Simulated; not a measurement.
# SnC (honeycomb monolayer): band gap by G0W0 on PBE

Wanted: the gap of SnC (honeycomb monolayer) with a many-body correction, and the time that it takes.

Calculated with an electronic-structure code; PBE, then G0W0 on it, plane waves, PAW.

## (1) Starting point

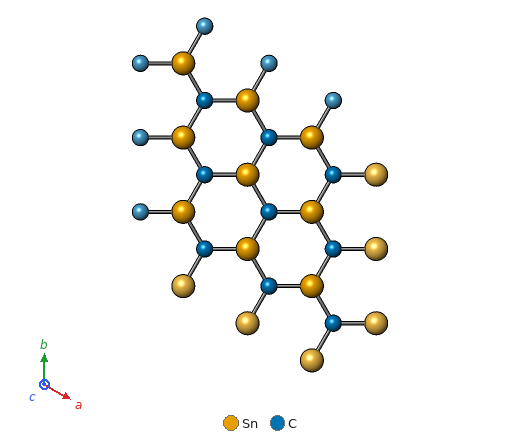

The cell as given, from above (tin orange, carbon blue). 3×3×1 cells are drawn. Some periodic images of atoms are drawn too.

The cell holds 2 atoms: 1 Sn and 1 C. Its edges and angles: a = 3.594 Å, b = 3.594 Å, c = 23.200 Å, α = 90.0°, β = 90.0°, γ = 120.0°. Vacuum lies along c.

The structure was relaxed with PBE. The runs that relaxed it are not among those shown. The Coulomb interaction is cut off across the vacuum.

## (2) The PBE band structure

Levels along a band path and on the mesh show where this functional puts the band edges.

This step: DFT, PBE, plane waves, PAW; PAW set soft_1.

Input file input.yaml:

```yaml
crystal:
  lattice:
    - [3.5943017219, 0.0, 0.0]
    - [-1.7971508609, 3.1127566001, 0.0]
    - [0.0, 0.0, 23.2]
  atoms:
    - { symbol: Sn, position: [0.3333333333, 0.6666666667, 0.4999116501] }
    - { symbol: C, position: [0.6666666667, 0.3333333333, 0.5000883499] }
  periodic: [true, true, false]
kpoints:
  mp_grid: { grid: [6, 6, 1] }
  band_path:
    path:
      - [0, 0, 0]
      - [0.5, 0, 0]
      - [0.3333333333333, 0.3333333333333, 0]
      - [0, 0, 0]
    npoints: 10
hamiltonian:
  xc: pbe
  pseudopotentials: { kind: paw, paw: { folder: soft_1 } }
scf:
  occupations: { method: fermi_dirac, width: 0.02 }
  n_extra_bands: 4
output:
  eigenvalues: true
  write_density: true
  write_potential: true
  elf: true
  volumetric_format: npy
```

The run is started by

```sh
$ dft run input.yaml --threads 4 --pin off --max-ram 17510MiB --backend cpu --events-out ev --progress --plain --runs-dir out
```

Numbers of over 12 decimals in the logs are rounded to 6 here.

What it wrote:

```text
scf.n_extra_bands = 4 over 9 filled bands (N_el = 18.0): the run solves 13 bands
Engine: dft, aarch64-unknown-linux-gnu
Pseudopotentials: kind: paw
Pseudopotential: Sn, paw, valence charge 14, recommended cutoff 420 eV (normal), soft_1/Sn.paw
Pseudopotential: C, paw, valence charge 4, recommended cutoff 420 eV (normal), soft_1/C.paw
Functional definition: PBE
  parameter kappa = 0.804
  parameter beta = 0.066725
  exchange = pbe_x(kappa = kappa, mu = beta*pi^2/3)
  correlation = pbe_c(beta = beta)
Crystal: 2 atoms, lattice volume = 259.566 Å³
Basis set: ecut = 420 eV, 4985 PW (Γ)
Bands: 13, of which v1, the nominal top of the filled ones, is band 9 counted from 1 (8 counted from 0)
Symmetry: 6 space group operations
Space group: P3m1 (ITA 156), of the structure as read, at distance tolerance 6.4e-5 Å
k-points: 7 of 36 (time reversal used)
Non-local potential: Sn, projectors of the file, l = 0: 2, l = 1: 2, l = 2: 2, l = 3: 1
Non-local potential: C, projectors of the file, l = 0: 2, l = 1: 2, l = 2: 1
PAW form: soft (Blöchl's): semilocal exchange-correlation on the pseudo side does not see the compensation charge
PAW one-centre angular grid: Sn, 590 points (default); XC on 64 Gauss nodes
PAW one-centre angular grid: C, 110 points (default); XC on 64 Gauss nodes
Initial density: superposition of atomic densities (neutral atoms: chi_scale 0, normalization atom)
Initial wavefunctions: pseudopotential atomic-orbital guess
Functional: x = pbe(κ = 0.804, μ = 0.219515), c = pbe(β = 0.066725)
SCF iter   1: F=—  HF=-6275.109251 eV  |F-HF|=—  |Δ(HF+E_count)|=         —  Δρ=4.63e-2  dr2=9.90e0  ethr=3.10e-3  ⟨swp⟩=11.4  Hψ=858  notcnv=0
preconditioner: auto → none  [insulator: Δε(μ)=2.093 eV  Ē_g=18.686 eV  σ=0.020 eV  W_gap=1.00  n_scr=12 (ndim 8)  ℏωp=9.8 eV  f_vac=0.771  D(μ)=0.00/eV (n_scr^D=0)  ε∞_Penn≈1.3]
SCF iter   2: F=—  HF=-6273.658456 eV  |F-HF|=—  |Δ(HF+E_count)|=    1.45e0  Δρ=3.57e-2  dr2=4.37e0  ethr=3.10e-3  ⟨swp⟩=5.4  Hψ=351  notcnv=0
SCF iter   3: F=—  HF=-6272.578915 eV  |F-HF|=—  |Δ(HF+E_count)|=    1.08e0  Δρ=6.62e-3  dr2=7.67e-2  ethr=3.10e-3  ⟨swp⟩=4.3  Hψ=261  notcnv=0
SCF iter   4: F=—  HF=-6272.579727 eV  |F-HF|=—  |Δ(HF+E_count)|=   8.12e-4  Δρ=2.77e-3  dr2=3.13e-2  ethr=4.26e-4  ⟨swp⟩=5.6  Hψ=277  notcnv=0
SCF iter   5: F=—  HF=-6272.573127 eV  |F-HF|=—  |Δ(HF+E_count)|=   6.60e-3  Δρ=1.06e-3  dr2=7.00e-3  ethr=1.74e-4  ⟨swp⟩=6.4  Hψ=276  notcnv=0
SCF iter   6: F=—  HF=-6272.571617 eV  |F-HF|=—  |Δ(HF+E_count)|=   1.51e-3  Δρ=5.92e-4  dr2=8.39e-4  ethr=3.89e-5  ⟨swp⟩=6.4  Hψ=289  notcnv=0  defer=1
SCF iter   7: F=—  HF=-6272.571384 eV  |F-HF|=—  |Δ(HF+E_count)|=   2.33e-4  Δρ=1.85e-4  dr2=7.63e-5  ethr=4.66e-6  ⟨swp⟩=3.7  Hψ=188  notcnv=0
SCF iter   8: F=—  HF=-6272.571377 eV  |F-HF|=—  |Δ(HF+E_count)|=   7.21e-6  Δρ=3.55e-5  dr2=3.07e-6  ethr=4.24e-7  ⟨swp⟩=3.1  Hψ=165  notcnv=0
SCF iter   9: F=—  HF=-6272.571377 eV  |F-HF|=—  |Δ(HF+E_count)|=   6.45e-7  Δρ=8.43e-6  dr2=1.69e-7  ethr=1.71e-8  ⟨swp⟩=2.7  Hψ=186  notcnv=0
SCF iter  10: F=-6272.571377 eV  HF=-6272.571377 eV  |F-HF|=2.62e-9  |Δ(HF+E_count)|=   4.10e-8  Δρ=1.22e-6  dr2=4.57e-9  ethr=5.56e-10  ⟨swp⟩=7.9  Hψ=491  notcnv=0
SCF 1 converged in 10 iterations: F = -6272.571377 eV  dr2 = 4.57e-9
  greatest PAW one-centre occupation: 0.992 electrons in one spin orbital (limit 2), on the Sn atom at site 0 (counted from 0), in its partial waves of l = 2
NSCF: frozen V_eff on 31 k-points
WARN: The output density's exchange-correlation potential varies sharply where the density is thin. Do not read a vacuum level from v_tot or v_xc, or from such a field of the output density. On a cell that repeats whose density bears no net charge and no dipole along the vacuum's axis use v_es (v_loc + v_h of the components); under efield.dipole_correction with no amplitude use v_es + v_field, which holds any externa [...]
SCF converged after 10 iterations
Free energy (F): -6272.571377 eV
Harris-Foulkes:  -6272.571377 eV  (|F-HF|=2.62e-9)
Internal energy: -6272.571377 eV  (E = F + TS)
E sigma→0 (E₀):  -6272.571377 eV
Fermi energy:    -4.063572 eV
--- Per-component energies (eV) ---
  E_band       = -332.675721
  E_kinetic    = 251.170003
  E_local      = -14744.260003  (includes V_loc(G=0)·N_el)
  E_nonlocal   = 168.813780
  E_hartree    = 7230.015629
  E_xc         = -170.539359
  E_vxc        = -135.175488  (∫ρ·V_xc dr)
  E_paw        = -4470.767175  (= ΣΔE_a)
  E_vpaw       = -333.255148  (= ΣTr[D̂ρ^β])
  E_aug_tail   = 0.000323  (compensation charges beyond the density's cutoff)
  E_ewald      = 5462.995425
  E_smearing   = -0.000000  (= −TS)
  E_closure    = -0.000000  (closes the sum)
  Σ components = -6272.571377   (vs F -6272.571377, Δ=0.00e0)
--- Band table (eV; the first three rows and the last of 7) ---
  k-point 0: bands = [... 5 lower, -16.8628, -7.4936, -5.2041, -5.2041, -3.6087, -0.6070 (-0.6104°), -0.5626, 0.5953]
  k-point 1: bands = [... 5 lower, -16.5117, -7.3473, -7.0952, -5.7892, -2.3234, -0.4045 (-0.4054°), -0.1115, 0.7749]
  k-point 2: bands = [... 5 lower, -15.5080, -10.1496, -6.7089, -6.0158, -1.7642, -1.1950, 0.6249, 1.5529]
  k-point 6: bands = [... 5 lower, -14.0406, -11.6765, -9.1467, -4.5324, -2.4953, 0.6019, 1.8476, 2.7182]
  ° read free of the cell's end (the report's vacuum.weakly_bound_levels)
```

The job ended after 2.3 s (4 threads of Arm Neoverse V1, shared host; peak memory 0.43 GiB; 8.2 s of CPU time).

The column dr2 measures how far the density is from self-consistency, as an energy; F and HF (Harris–Foulkes) agree once it is small.

Numbers from this step:

| Item | Value |
| --- | --- |
| filled bands | 9 |
| gap | 0.9237 eV |
| valence top at | K |
| conduction bottom at | Γ |
| least direct gap | 1.595 eV |
| cell height | 23.2 Å |
| thickness between outer atoms | 0.004099 Å |
| ionisation potential (top face) | 4.539 eV |
| electron affinity (top face) | 3.615 eV |

Over mesh and path the gap is 0.924 eV, from k = (0.333, 0.333, 0.000) to k = Γ. The least direct gap found is 1.595 eV, at k = Γ. The program's warnings for this run: xc potential rough in thin density.

Electronic bands along the path, in eV, zero at the top of the highest nominally filled band:

| point | band 6 | band 7 | band 8 | band 9 | band 10 | band 11 | band 12 | band 13 |
| --- | --- | --- | --- | --- | --- | --- | --- | --- |
| Γ | -12.33 | -2.96 | -0.67 | -0.67 | 0.92 | 3.93 | 3.97 | 5.13 |
| M | -10.03 | -7.24 | -2.56 | -0.55 | 2.22 | 2.70 | 6.39 | 7.29 |
| K | -9.51 | -7.14 | -4.61 | 0.00 | 2.04 | 5.13 | 6.38 | 7.25 |
| Γ | -12.33 | -2.96 | -0.67 | -0.67 | 0.92 | 3.93 | 3.97 | 5.13 |

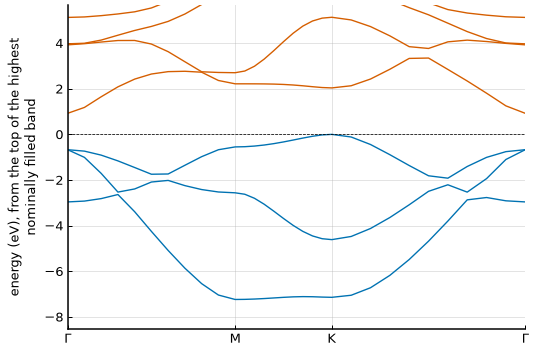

Electronic bands along the path; lines of filled and empty bands in two colours.

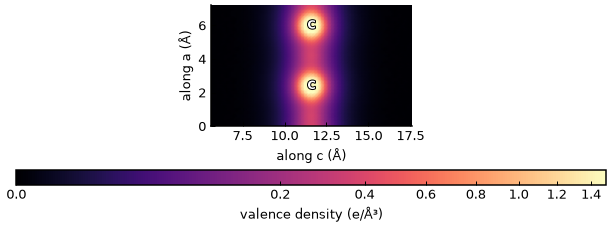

Valence density in the ca plane at fractional y = 0.333, with atoms of C within 0.2 Å of it. It is the smooth field of the valence electrons, not physical close to the nuclei. The colour scale is stretched toward low values. The far vacuum is left out of the map.

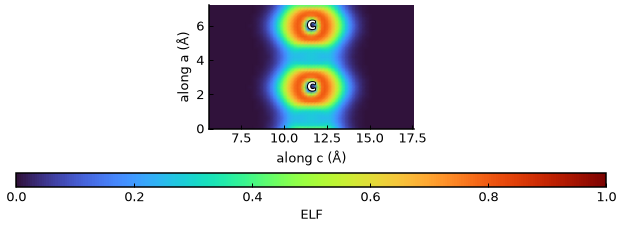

ELF in the ca plane at fractional y = 0.333, with atoms of C within 0.2 Å of it. It is the smooth field of the valence electrons, not physical close to the nuclei. The far vacuum is left out of the map.

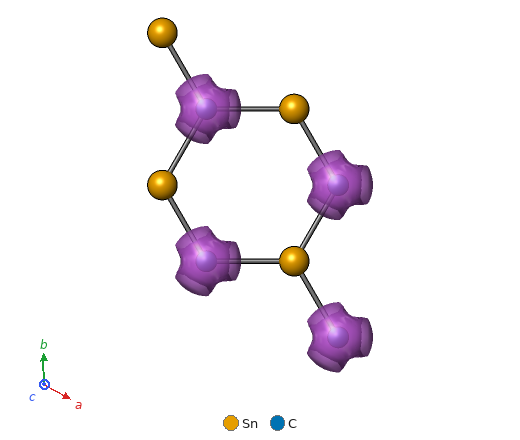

Surface of ELF = 0.76. 2×2×1 cells are drawn.

## (3) The quasiparticle correction

G0W0 replaces the xc potential by a self-energy built once from the orbitals of the start. Levels are corrected in the window of bands that the input names, at points of the mesh.

This step: G0W0 on PBE, plane waves, PAW; PAW set soft_1.

input.yaml, the sections that differ from step 2:

```yaml
kpoints:
  mp_grid: { grid: [6, 6, 1] }
scf:
  occupations: { method: fixed }
  convergence: { dr2_threshold: 1.0e-10 }
gw:
  n_empty_bands: 503
  ecut_chi: 90.0
  qp_bands: [v2, c2]
  qp_kpoints: band_edges
  screening: { model: contour_deformation }
# crystal, hamiltonian: as in step 2
# output: removed
```

What it wrote:

```text
[...]
Crystal: 2 atoms, lattice volume = 259.566 Å³
Basis set: ecut = 420 eV, 4985 PW (Γ)
Bands: 13, of which v1, the nominal top of the filled ones, is band 9 counted from 1 (8 counted from 0)
Symmetry: 6 space group operations
[...]
k-points: 7 of 36 (time reversal used)
[...]
SCF iter   1: F=—  HF=-6275.108720 eV  |F-HF|=—  |Δ(HF+E_count)|=         —  Δρ=4.63e-2  dr2=9.90e0  ethr=3.10e-3  ⟨swp⟩=7.4  Hψ=604  notcnv=0  defer=14
[...]
SCF iter  12: F=-6272.571377 eV  HF=-6272.571377 eV  |F-HF|=3.18e-11  |Δ(HF+E_count)|=  1.18e-10  Δρ=1.08e-7  dr2=4.14e-11  ethr=1.00e-12  ⟨swp⟩=12.0  Hψ=555  notcnv=0
SCF 1 converged in 12 iterations: F = -6272.571377 eV  dr2 = 4.14e-11
[...]
NSCF: frozen V_eff on 7 k-points
G₀W₀ screening: q 1/7
[... further progress lines ...]
SCF converged after 12 iterations
Free energy (F): -6272.571377 eV
[...]
Internal energy: -6272.571377 eV  (E = F + TS)
E sigma→0 (E₀):  -6272.571377 eV
Fermi energy:    -4.532275 eV
[...]
--- Band table (eV; the first three rows and the last of 7) ---
  k-point 0: bands = [... 5 lower, -16.8627, -7.4935, -5.2041, -5.2041, -3.6086, -0.6070 (-0.6104°), -0.5626, 0.5953]
  k-point 1: bands = [... 5 lower, -16.5116, -7.3473, -7.0951, -5.7891, -2.3233, -0.4045 (-0.4054°), -0.1115, 0.7749]
  k-point 2: bands = [... 5 lower, -15.5079, -10.1495, -6.7089, -6.0157, -1.7641, -1.1949, 0.6249, 1.5528]
  k-point 6: bands = [... 5 lower, -14.0405, -11.6764, -9.1466, -4.5323, -2.4952, 0.6020, 1.8477, 2.7182]
  ° read free of the cell's end (the report's vacuum.weakly_bound_levels)
--- G₀W₀: contour deformation, 7 samples at zero and on the imaginary axis and 2 off it, 36 q-points, 503 empty bands' worth ---
  eigenvalues of the whole cell's RPA ε∞ on this k-mesh (on a slab, of 1 + 4πα/V) = 1.1197, 3.4288, 3.4288; static W/v taken at q = 0 is 0.524331
  gw.qp_kpoints: band_edges: 6 of 7 stored k-points solved, in 1 pass; an edge of the gap read off the rows below is read off those points alone
    valence top: of the k-points left out ik 5 came nearest to being solved in a further pass, in band 9 (counted from 1, as in the quasiparticle table): it holds the edge there only if its correction is more favourable than any solved in that band by at least 0.633 eV; those differ by 0.168 eV
    conduction bottom: of the k-points left out ik 5 came nearest to being solved in a further pass, in band 10 (counted from 1, as in the quasiparticle table): it holds the edge there only if its correction is more favourable than any solved in that band by at least 1.290 eV; those differ by 0.306 eV
    ik  band        ε_KS         Σx   Σc(E_QP)       V_xc       Z   E_QP_lin       E_QP  E_QP is
     0     8     -5.2041   -18.6677     1.6364   -16.5864  0.6983    -5.6592    -5.6490  root
     0     9     -5.2041   -18.6677     1.6364   -16.5864  0.6983    -5.6592    -5.6490  root
     0    10     -3.6086   -10.1190    -3.3508   -14.0689  0.7175    -2.9897    -3.0095  root
     0    11     -0.6070    -1.7802    -1.8670    -3.7822  0.8204    -0.4713    -0.4720  root
     1     8     -7.0951   -14.4680     2.7685   -11.1075  0.6185    -7.7243    -7.6871  root
     1     9     -5.7891   -18.3358     1.8327   -16.0208  0.6931    -6.2844    -6.2713  root
     1    10     -2.3233    -8.8756    -3.4451   -12.8722  0.7109    -1.7538    -1.7718  root
     1    11     -0.4045    -3.6866    -2.8622    -6.8798  0.7382    -0.0640    -0.0734  root
     2     8     -6.7089   -17.9894     2.1960   -15.2692  0.6815    -7.2509    -7.2330  root
     2     9     -6.0157   -14.4506     2.0952   -11.7560  0.6600    -6.6430    -6.6150  root
     2    10     -1.7641    -8.8947    -3.8899   -13.3643  0.7103    -1.1635    -1.1845  root
     2    11     -1.1949    -7.0248    -3.7180   -11.1797  0.6849    -0.7458    -0.7580  root
     3     8     -7.0942   -17.8638     2.3505   -14.9773  0.6770    -7.6498    -7.6301  root
     3     9     -5.0818   -14.9339     1.6597   -12.7506  0.6760    -5.6218    -5.6054  root
     3    10     -2.3156    -6.8114    -3.2336   -10.3641  0.7176    -1.9912    -1.9965  root
     3    11     -1.8290    -9.2404    -3.9174   -13.7413  0.7144    -1.2245    -1.2454  root
     4     8     -7.0291   -17.6291     2.2284   -14.8589  0.6753    -7.5903    -7.5708  root
     4     9     -6.3475   -14.4283     2.2971   -11.5239  0.6492    -6.9863    -6.9549  root
     4    10     -1.1859    -7.7351    -3.8077   -12.0849  0.6963    -0.6245    -0.6439  root
     4    11     -0.7655    -6.6666    -3.8642   -10.9862  0.6756    -0.2940    -0.3101  root
     6     8     -9.1466   -16.9430     3.1608   -13.2286  0.6259    -9.7293    -9.7003  root
     6     9     -4.5323   -15.4065     1.4269   -13.5400  0.6779    -4.9822    -4.9719  root
     6    10     -2.4952    -6.8316    -3.2775   -10.4020  0.7201    -2.1979    -2.2023  root
     6    11      0.6020    -8.7067    -5.0967   -14.4555  0.6371     1.2901     1.2540  root
```

Run time: 3.5 min. Hardware: 4 threads; peak memory 4.3 GiB; 14 min of CPU time.

This step gave:

- bands summed: 512
- plane waves in the screening matrix: 497
- q-points in the mesh: 36
- G0W0 gap over the corrected points: 1.962 eV
- k of the valence top: 0.3333, 0.3333, 0
- k of the conduction bottom: 0, 0, 0
- starting gap on the mesh: 0.9237 eV
- Z at the valence top: 0.6779
- Z at the conduction bottom: 0.7175
- least direct G0W0 gap over the corrected points: 2.639 eV

Over 6 of 7 irreducible mesh points the G0W0 gap is 1.962 eV, from k = (0.333, 0.333, 0.000) to k = Γ. The PBE gap of this run on the mesh is 0.924 eV. The two states that bound the G0W0 gap lie that far apart at the start, so the correction of the gap is 1.962 − 0.924 = +1.038 eV.

Labels follow the order of the start: v1 is the top filled band, c1 the lowest empty one; levels that stay degenerate share a row, the window can cut a multiplet, doubted levels are not marked in this list, bands outside the window were not corrected, and the list may be a part of the corrected levels. Levels before and after the correction, in eV, zero at the valence-band top of each column:

|  | conduction bottom | valence top |
| --- | --- | --- |
| Kohn-Sham | 0.92 | 0.00 |
| G0W0 | 1.96 | 0.00 |

```csv
,level,occupation,energy (eV)
Kohn-Sham,Γ v2-v1,2,-0.672
Kohn-Sham,Γ c1,0,0.924
Kohn-Sham,Γ c2,0,3.925
Kohn-Sham,(0.333 0.333 0) v2,2,-4.614
Kohn-Sham,(0.333 0.333 0) v1,2,0.000
Kohn-Sham,(0.333 0.333 0) c1,0,2.037
Kohn-Sham,(0.333 0.333 0) c2,0,5.134
G0W0,Γ v2-v1,2,-0.677
G0W0,Γ c1,0,1.962
G0W0,Γ c2,0,4.500
G0W0,(0.333 0.333 0) v2,2,-4.728
G0W0,(0.333 0.333 0) v1,2,0.000
G0W0,(0.333 0.333 0) c1,0,2.770
G0W0,(0.333 0.333 0) c2,0,6.226
```

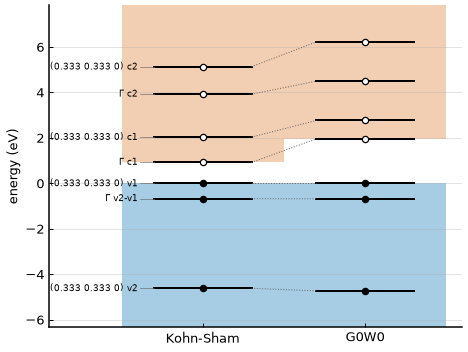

Levels before and after the correction. Shaded: valence and conduction bands. Filled marks are occupied levels, open marks empty ones.

The parts of the quasiparticle energy for the two states that bound the G0W0 gap, in eV on the run's own scale (QP = start + Σx + Σc − Vxc, with Σc at the quasiparticle energy):

| edge | k | band | start | Σx | Σc | Vxc | Z | QP |
| --- | --- | --- | --- | --- | --- | --- | --- | --- |
| valence top | (0.333, 0.333, 0.000) | 9 | −4.532 | −15.406 | 1.427 | −13.540 | 0.678 | −4.972 |
| conduction bottom | Γ | 10 | −3.609 | −10.119 | −3.351 | −14.069 | 0.718 | −3.010 |

[end of part 1 of 2]

[Paths, hosts, dates, memory and timing lines, banners, echoed tables and standing remarks are left out of the program output.]

[Logs are printed without paths, hosts, clocks, repeated set-up lines and the standing remarks that a program may print on its own settings, such as how far it seeks lower states.]

[Runs of the session that timed out or met a known fault of the program may be left out.]

[Cells called generated may have been cut or substituted from an entry of the Crystallography Open Database or the Materials Project.]

[Hosts, paths, dates, database ids (printed as entryN), source tags and the programs' standing remarks are cut or masked in the printed files.]
